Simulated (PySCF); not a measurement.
**CF2 (SMILES F[C]F): levels of theory compared**

Aim: a comparison of 6 runs (M06-2X/STO-6G, PBE/STO-6G, SVWN5/STO-6G, UPBE0/STO-6G, UMP2/STO-6G, QCISD(T)/STO-6G) of CF2. The job is set up through a Python script.

The results are computed with PySCF 2.14.0.

2 further runs of the same task are left out: 2 set aside as unsound or not needed.

## Step 1: The structure to begin with

CF2 has 3 atoms, charge 0, and is taken as a singlet. As SMILES, `F[C]F`. The C2–F3 distance was set to 1.980 Å, away from the relaxed value. At this shape a bond of the SMILES string is far longer than usual.

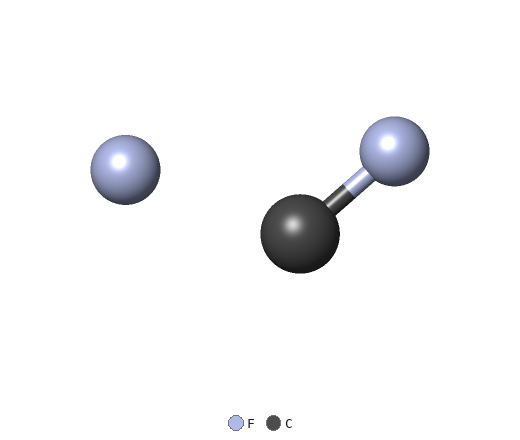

The structure, seen from a chosen angle (fluorine light blue, carbon dark grey).

## Step 2: The energy at M06-2X/STO-6G (run 1)

The input, mol.xyz:

```xyz
3

F      0.922249     1.277029     0.648896
C      0.852129    -0.027951     0.465856
F     -0.723760    -0.760620    -0.482500
```

The input, job.py:

```python
from pyscf import gto, dft

mol = gto.Mole()
mol.atom = 'mol.xyz'
mol.verbose = 4
mol.charge = 0
mol.max_memory = 1860
mol.basis = 'sto-6g'
mol.build()

calc0 = dft.RKS(mol)
calc0.xc = 'm06-2x'
calc0.grids.level = 5
calc0.conv_tol = 1e-10
calc0.kernel()
if not calc0.converged:
    calc0 = calc0.newton().run(calc0.mo_coeff, calc0.mo_occ)

e_final = calc0.e_tot
print('Final energy', e_final)
```

The run is started by

```bash
$ OMP_NUM_THREADS=1 python job.py
```

What it wrote:

```text
PySCF version 2.14.0

[INPUT] num. atoms = 3
[INPUT] num. electrons = 24
[INPUT] charge = 0
[INPUT] spin (= nelec alpha-beta = 2S) = 0
[INPUT] symmetry False subgroup None
[INPUT] Mole.unit = angstrom
[INPUT] Symbol           X                Y                Z      unit          X                Y                Z       unit  Magmom
[INPUT]  1 F      0.922249000000   1.277029000000   0.648896000000 AA    1.742798028654   2.413235063127   1.226235723326 Bohr   0.0
[INPUT]  2 C      0.852129000000  -0.027951000000   0.465856000000 AA    1.610290432800  -0.052819734908   0.880340253485 Bohr   0.0
[INPUT]  3 F     -0.723760000000  -0.760620000000  -0.482500000000 AA   -1.367708179915  -1.437363484867  -0.911792855103 Bohr   0.0

[... 79 lines left out ...]
converged SCF energy = -236.352930481851
Final energy -236.35293048185085
```

It took 4.8 s on 1 thread of Arm Neoverse V1, shared host; peak memory 0.18 GiB.

## Step 3: A single-point energy at PBE/STO-6G (run 2)

The input, input.py:

```python
from pyscf import gto, dft

mol = gto.M(
    atom=[
    ('F', (0.922249, 1.277029, 0.648896)),
    ('C', (0.852129, -0.027951, 0.465856)),
    ('F', (-0.723760, -0.760620, -0.482500)),
],
    charge=0,
    verbose=3,
    max_memory=1860,
    basis='sto-6g',
    spin=0,
)

calc0 = dft.RKS(mol, xc='pbe')
calc0.grids.level = 5
calc0.conv_tol = 1e-10
calc0.kernel()
if not calc0.converged:
    calc0 = calc0.newton().run(calc0.mo_coeff, calc0.mo_occ)

e_tot = calc0.e_tot
print(f'total energy: {e_tot:.8f} hartree')
```

The run is started by

```bash
$ OMP_NUM_THREADS=1 python input.py
```

What it wrote:

```text
converged SCF energy = -236.232809938919
total energy: -236.23280994 hartree
```

Wall time 3.9 s (1 thread of Arm Neoverse V1, shared host); peak memory 0.18 GiB.

Runs 3 to 5 aren't shown in full; the table further down has their settings and results.

## Step 4: The energy at QCISD(T)/STO-6G (run 6)

The input, input.py:

```python
from pyscf import gto, cc

mol = gto.Mole()
mol.atom = [
    ('F', (0.922249, 1.277029, 0.648896)),
    ('C', (0.852129, -0.027951, 0.465856)),
    ('F', (-0.723760, -0.760620, -0.482500)),
]
mol.basis = 'sto-6g'
mol.charge = 0
mol.max_memory = 1860
mol.verbose = 4
mol.build()

hf = mol.RHF()
hf.conv_tol = 1e-10
hf.kernel()
if not hf.converged:
    hf = hf.newton().run(hf.mo_coeff, hf.mo_occ)

mycc = cc.QCISD(hf, frozen=3)
mycc.kernel()
e_t = mycc.qcisd_t()
etot = mycc.e_tot + e_t
print('E = %.10f Eh' % etot)
```

The run is started by

```bash
$ OMP_NUM_THREADS=1 python input.py
```

What it wrote:

```text
PySCF version 2.14.0

[INPUT] num. atoms = 3
[INPUT] num. electrons = 24
[INPUT] charge = 0
[INPUT] spin (= nelec alpha-beta = 2S) = 0
[INPUT] symmetry False subgroup None
[INPUT] Mole.unit = angstrom
[INPUT] Symbol           X                Y                Z      unit          X                Y                Z       unit  Magmom
[INPUT]  1 F      0.922249000000   1.277029000000   0.648896000000 AA    1.742798028654   2.413235063127   1.226235723326 Bohr   0.0
[INPUT]  2 C      0.852129000000  -0.027951000000   0.465856000000 AA    1.610290432800  -0.052819734908   0.880340253485 Bohr   0.0
[INPUT]  3 F     -0.723760000000  -0.760620000000  -0.482500000000 AA   -1.367708179915  -1.437363484867  -0.911792855103 Bohr   0.0

[... 54 lines left out ...]
converged SCF energy = -235.425984479151
[... 11 lines left out ...]
Init t2, MP2 energy = -235.560344447974  E_corr(MP2) -0.134359968823589
[... 26 lines left out ...]
QCISD converged
[... 2 lines left out ...]
E = -235.6321700045 Eh
```

It took 1.2 s on 1 thread of Arm Neoverse V1, shared host; peak memory 0.12 GiB.

## Step 5: The series

```
run            level  follow instability  integration grid  energy (Eh)  dipole moment (D) of the reference  HOMO energy (eV)  LUMO energy (eV)  wall time
  1    M06-2X/STO-6G                   –                 5  -236.352930                                1.96             -5.50              1.07      4.8 s
  2       PBE/STO-6G                   –                 5  -236.232810                                1.81             -1.84             -0.76      3.9 s
  3     SVWN5/STO-6G                   –                 5  -234.784173                                1.81             -1.80             -0.77      3.6 s
  4     UPBE0/STO-6G                 yes                 5  -236.227531                                1.95             -4.01             -0.04      7.2 s
  5      UMP2/STO-6G                 yes                 –  -235.572981                                0.63             -8.40              5.88      1.2 s
  6  QCISD(T)/STO-6G                   –                 –  -235.632170                                1.75             -7.46              4.97      1.2 s
```

## Step 6: Summary of results

| quantity | value |
| --- | --- |
| run 6: total energy | -235.63217 Eh |
| run 6: dipole moment (Hartree–Fock density) | 1.75 D |
| run 6: HOMO energy (Hartree–Fock orbitals) | -7.46 eV |
| run 6: LUMO energy (Hartree–Fock orbitals) | 4.97 eV |
| run 6: HOMO–LUMO gap (Hartree–Fock orbitals) | 12.44 eV |
| run 6: correlation energy (3 core orbitals frozen) | -206.2 mEh |
| run 6: (T) correction | -8.39 mEh |
| run 6: T1 diagnostic | 0.075 |

Over runs 1, 2, 3, 4 the dipole moment (its size) runs from 1.81 D (SVWN5/STO-6G) to 1.96 D (M06-2X/STO-6G). Over runs 1, 2, 3, 4 the HOMO–LUMO gap runs from 1.03 eV (SVWN5/STO-6G) to 6.58 eV (M06-2X/STO-6G). Totals of different functionals can't be ranked against each other. In run 6 the T1 diagnostic is large, so a single reference may not serve. In runs 1, 2, 3, 4, 5, 6 the basis is minimal, so the values are rough. Spin contamination of the reference: run 5 ⟨S²⟩ = 0.89. Where it is this large, the reference is a mixture of spin states, and values that rest on it are in doubt. All runs together took 22 s, the longest 7.2 s.
